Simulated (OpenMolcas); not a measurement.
# Multiconfigurational calculation, with input and output: V²⁺ complex

System: V²⁺ with 6 ligands (F; octahedron, 2.224 Å), embedded in NaF by model potentials and point charges, whose field is part of the energies.
Method: state-averaged SS-CASPT2, IPEA shift 0.25, imaginary shift 0.1 hartree, closed shells 3s 3p of the metal and the valence shells of the ligands correlated, active space 3 electrons in the shell 3d, basis ANO-RCC-VDZP on the metal and ANO-RCC-VDZP on the ligands, DKH2 scalar Hamiltonian, spin-orbit coupling by RASSI with atomic mean-field integrals (OpenMolcas).

Input:
```
&GATEWAY
Basis set
V.ANO-RCC-VDZP.
V1 0.0 0.0 0.0 Angstrom
End of basis
Basis set
F.ANO-RCC-VDZP.
L1 2.224000 0.000000 0.000000 Angstrom
L2 0.000000 2.224000 0.000000 Angstrom
L3 0.000000 0.000000 2.224000 Angstrom
End of basis
Basis set
Na.EMB-AIMP.Seijo.6s3p.1s1p.ECP.NaF.
PseudoCharge
* 3 symmetry-unique lattice sites within 7.6 angstrom
End of basis
Basis set
Na.EMB-AIMP.Seijo.0s.0s.ECP.NaF.
PseudoCharge
* 36 symmetry-unique lattice sites within 7.6 angstrom
End of basis
Basis set
F.EMB-AIMP.Seijo.0s.0s.ECP.NaF.
PseudoCharge
* 31 symmetry-unique lattice sites within 7.6 angstrom
End of basis
Symmetry
XYZ
AngMom=0.0 0.0 0.0
AMFI
RICD
XField
1025 Angstrom 0
* Evjen-weighted lattice charges
&SEWARD
&RASSCF
FileOrb=start.orb
Symmetry=1
Spin=4
nActEl=3 0 0
Inactive=18 21
Ras2=5 0
CIRoot=10 10 1
SDav=10
CIMx=300
Iter=150 100
PrWF=0.3
OrbListing=Nothing
MaxOrb=0
LevShft=1.0
>>> COPY $Project.JobIph JOB001
&RASSCF
FileOrb=start.orb
Symmetry=1
Spin=2
nActEl=3 0 0
Inactive=18 21
Ras2=5 0
CIRoot=40 40 1
SDav=40
CIMx=300
Iter=150 100
PrWF=0.3
OrbListing=Nothing
MaxOrb=0
LevShft=1.0
>>> COPY $Project.JobIph JOB002
&RASSI
NrOfJobIphs=2 10 40
1 2 3 4 5 6 7 8 9 10
1 2 3 4 5 6 7 8 9 10 11 12 13 14 15 16 17 18 19 20 21 22 23 24 25 26 27
28 29 30 31 32 33 34 35 36 37 38 39 40
IphNames
JOB001
JOB002
EJob
SpinOrbit
DIPRint=1.0
SOCoupling=1000.0
Subsets=2
Property=9
'ANGMOM' 1 'ANGMOM' 2 'ANGMOM' 3 'MLTPL  1' 1 'MLTPL  1' 2 'MLTPL  1' 3
'AMFI' 1 'AMFI' 2 'AMFI' 3
SOProperty=3
'ANGMOM' 1 'ANGMOM' 2 'ANGMOM' 3
>>> COPY JOB001 $Project.JobIph
&CASPT2
Multistate=10 1 2 3 4 5 6 7 8 9 10
NoMult
Frozen=5 6
IPEA=0.25
Imaginary=0.1
MaxIter=60
WThr=0.0 0.3 0.05
PrWF=0.5
NoMix
>>> COPY JOB002 $Project.JobIph
&CASPT2
Multistate=40 1 2 3 4 5 6 7 8 9 10 11 12 13 14 15 16 17 18 19 20 21 22
23 24 25 26 27 28 29 30 31 32 33 34 35 36 37 38 39 40
NoMult
Frozen=5 6
IPEA=0.25
Imaginary=0.1
MaxIter=60
WThr=0.0 0.3 0.05
PrWF=0.5
NoMix
```

The file start.orb holds starting orbitals from an earlier step. A driver script formed the levels outside the program, from RASSI's spin-orbit matrix and the CASPT2 energies (for multi-state variants, the effective Hamiltonian), averaged over the components of each term or state. The log and the time are those of the CASPT2 step.

Hardware: 1 thread of Arm Neoverse V2, 24 GiB of memory available, shared host.

Launched with:
```bash
OMP_NUM_THREADS=1 MOLCAS_MEM=2457 MOLCAS_PROJECT=a pymolcas a.inp > a.log  # once for each step of the input, in one work folder
```

The program's output (extracts):
```
--- CASPT2 ---
Orbital specifications:
      -----------------------

      Symmetry species                           1   2
                                                ag  au
      Frozen orbitals                            5   6
      Inactive orbitals                         13  15
      Active orbitals                            5   0
      Secondary orbitals                        46  52
      Deleted orbitals                           0   0
      Number of basis functions                 69  73
Type of calculation                        SS-CASPT2
      Fock operator                              state-specific
      IPEA shift                                 0.25
      Real shift                                 0.00
      Imaginary shift                            0.10
      The input orbitals will be transformed to quasi-canonical
Reference energy:       -1548.2452521053
      E2 (Non-variational):      -1.4863082535
      Shift correction:          -0.0009138708
      E2 (Variational):          -1.4872221243
      Total energy:           -1549.7324742297
      Residual norm:              0.0000004967
      Reference weight:           0.74627
      Contributions to the CASPT2 correlation energy
      Active & Virtual Only:         -0.0188832677
      One Inactive Excited:          -0.1256266439
      Two Inactive Excited:          -1.3417983419
Reference energy:       -1548.2058520700
      E2 (Non-variational):      -1.4810777462
      Shift correction:          -0.0009010239
      E2 (Variational):          -1.4819787700
      Total energy:           -1549.6878308400
      Residual norm:              0.0000009429
      Reference weight:           0.74757
      Contributions to the CASPT2 correlation energy
      Active & Virtual Only:         -0.0174841269
      One Inactive Excited:          -0.1269947014
      Two Inactive Excited:          -1.3365989179
::    CASPT2 Root  1     Total energy:  -1549.73247423
::    CASPT2 Root  2     Total energy:  -1549.68783084
::    CASPT2 Root  3     Total energy:  -1549.68782913
::    CASPT2 Root  4     Total energy:  -1549.68790354
::    CASPT2 Root  5     Total energy:  -1549.66411218
::    CASPT2 Root  6     Total energy:  -1549.66307320
::    CASPT2 Root  7     Total energy:  -1549.66302639
::    CASPT2 Root  8     Total energy:  -1549.62215348
::    CASPT2 Root  9     Total energy:  -1549.62179137
::    CASPT2 Root 10     Total energy:  -1549.62156230
--- CASPT2 ---
Orbital specifications:
      -----------------------

      Symmetry species                           1   2
                                                ag  au
      Frozen orbitals                            5   6
      Inactive orbitals                         13  15
      Active orbitals                            5   0
      Secondary orbitals                        46  52
      Deleted orbitals                           0   0
      Number of basis functions                 69  73
Type of calculation                        SS-CASPT2
      Fock operator                              state-specific
      IPEA shift                                 0.25
      Real shift                                 0.00
      Imaginary shift                            0.10
      The input orbitals will be transformed to quasi-canonical
Reference energy:       -1548.1701855326
      E2 (Non-variational):      -1.4992595469
      Shift correction:          -0.0009467661
      E2 (Variational):          -1.5002063130
      Total energy:           -1549.6703918456
      Residual norm:              0.0000002456
      Reference weight:           0.74321
      Contributions to the CASPT2 correlation energy
      Active & Virtual Only:         -0.0241180158
      One Inactive Excited:          -0.1300766149
      Two Inactive Excited:          -1.3450649162
Reference energy:       -1548.1701855325
      E2 (Non-variational):      -1.4991011913
      Shift correction:          -0.0009466219
      E2 (Variational):          -1.5000478132
      Total energy:           -1549.6702333457
      Residual norm:              0.0000002439
      Reference weight:           0.74324
      Contributions to the CASPT2 correlation energy
      Active & Virtual Only:         -0.0241179918
      One Inactive Excited:          -0.1299187034
      Two Inactive Excited:          -1.3450644961
::    CASPT2 Root  1     Total energy:  -1549.67039185
::    CASPT2 Root  2     Total energy:  -1549.67023335
::    CASPT2 Root  3     Total energy:  -1549.66575871
::    CASPT2 Root  4     Total energy:  -1549.66610531
::    CASPT2 Root  5     Total energy:  -1549.66606990
::    CASPT2 Root  6     Total energy:  -1549.64690644
::    CASPT2 Root  7     Total energy:  -1549.64694414
::    CASPT2 Root  8     Total energy:  -1549.64705672
::    CASPT2 Root  9     Total energy:  -1549.63973551
::    CASPT2 Root 10     Total energy:  -1549.62285645
::    CASPT2 Root 11     Total energy:  -1549.62349235
::    CASPT2 Root 12     Total energy:  -1549.62357323
::    CASPT2 Root 13     Total energy:  -1549.62043877
::    CASPT2 Root 14     Total energy:  -1549.62043265
::    CASPT2 Root 15     Total energy:  -1549.62060850
::    CASPT2 Root 16     Total energy:  -1549.61729269
::    CASPT2 Root 17     Total energy:  -1549.61773529
::    CASPT2 Root 18     Total energy:  -1549.60088547
::    CASPT2 Root 19     Total energy:  -1549.60096359
::    CASPT2 Root 20     Total energy:  -1549.60097842
::    CASPT2 Root 21     Total energy:  -1549.57212810
::    CASPT2 Root 22     Total energy:  -1549.57211833
::    CASPT2 Root 23     Total energy:  -1549.57203025
::    CASPT2 Root 24     Total energy:  -1549.57382566
::    CASPT2 Root 25     Total energy:  -1549.57382189
::    CASPT2 Root 26     Total energy:  -1549.57381946
::    CASPT2 Root 27     Total energy:  -1549.56646161
::    CASPT2 Root 28     Total energy:  -1549.54367796
::    CASPT2 Root 29     Total energy:  -1549.54368433
::    CASPT2 Root 30     Total energy:  -1549.56172534
```

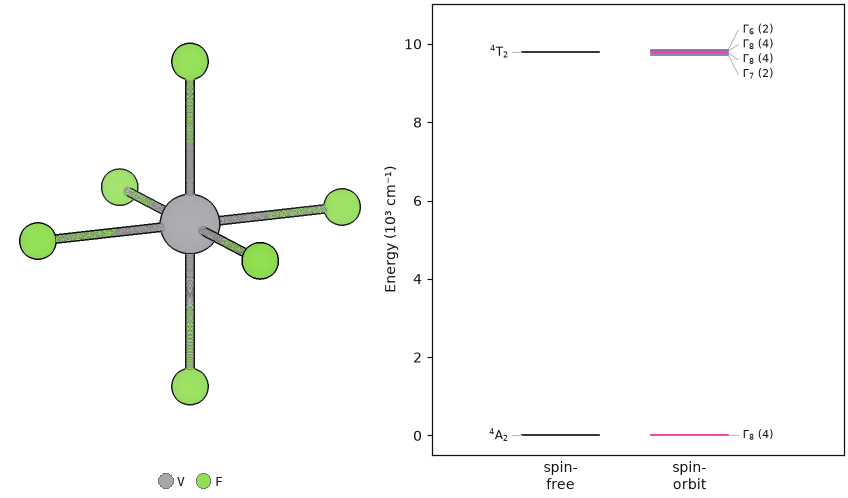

*V²⁺ (3d³) as a dopant in NaF, a cluster with its 6 nearest F⁻ at 2.224 Å (octahedron) embedded in model potentials and point charges; the geometry was set, not optimised, and its levels. Labels give the representation in O, Td, D4 or D3 as the site allows (double group for half-integer spin) where it could be assigned and, in brackets, the degeneracy; spin-free states, where drawn, share the zero of the spin-orbit levels.*

The ground level is Γ₈, 4-fold degenerate, 100 % from states of spin multiplicity 4. The next level lies at 9,730 cm⁻¹ (Γ₇). The lowest spin-free state is ⁴A₂, from the free-ion F term; of the same spin there follows at 9,790 cm⁻¹ (⁴T₂) above it.

Results in brief:

- outcome: converged; degenerate states are split by up to 296 cm⁻¹
- energy of the lowest spin-free term: −1549.73247 hartree
- energy of the lowest spin-orbit level: −1549.73252 hartree
- CASPT2 correlation energy: −1.4872 hartree
- largest spread among components of a term: 296.4 cm⁻¹
- lowest reference weight: 0.738
- wall time: 2.1 min
- peak memory: 0.18 GiB

Remarks:

The components of ²T1, which symmetry makes degenerate, are split by 296 cm⁻¹ in CASPT2, and those of 5 more by over 50 cm⁻¹. This is an artefact; the levels of such states rest on averages and are uncertain by about as much. To bear in mind: the geometry is set by hand, with no relaxation.
